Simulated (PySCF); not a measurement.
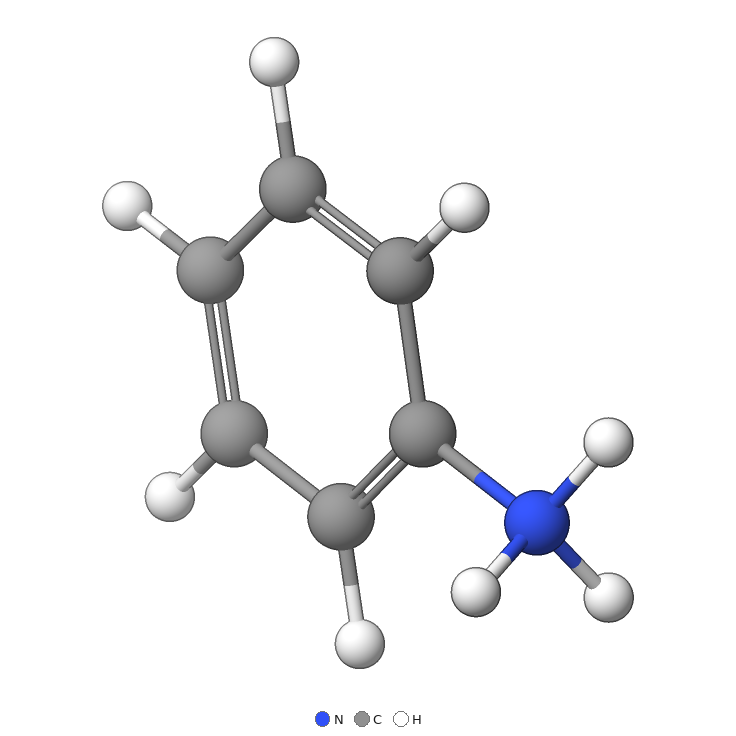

State: charge +1, singlet. The computed structure is the end point of a GFN2-xTB optimisation. No frequency run is at hand to confirm it as a minimum. Method: CAM-B3LYP/def2-SVPD, gas phase (PySCF 2.14.0). Excitations: vertical, linear response.

What is the brightest of the 8 lowest singlets?

Answer. 7.18 eV.

Give the lowest vertical singlet excitation at this level.

Answer. 5.57 eV.

What is the HOMO energy (Kohn–Sham orbital)?

Answer. −13.09 eV.

Estimate the mean static polarisability.

Answer. 69.7 bohr³.

Run time: the TDDFT CAM-B3LYP/def2-SVPD run behind this (15 atoms in its input) took 32 s of wall time on one thread (processor not recorded).
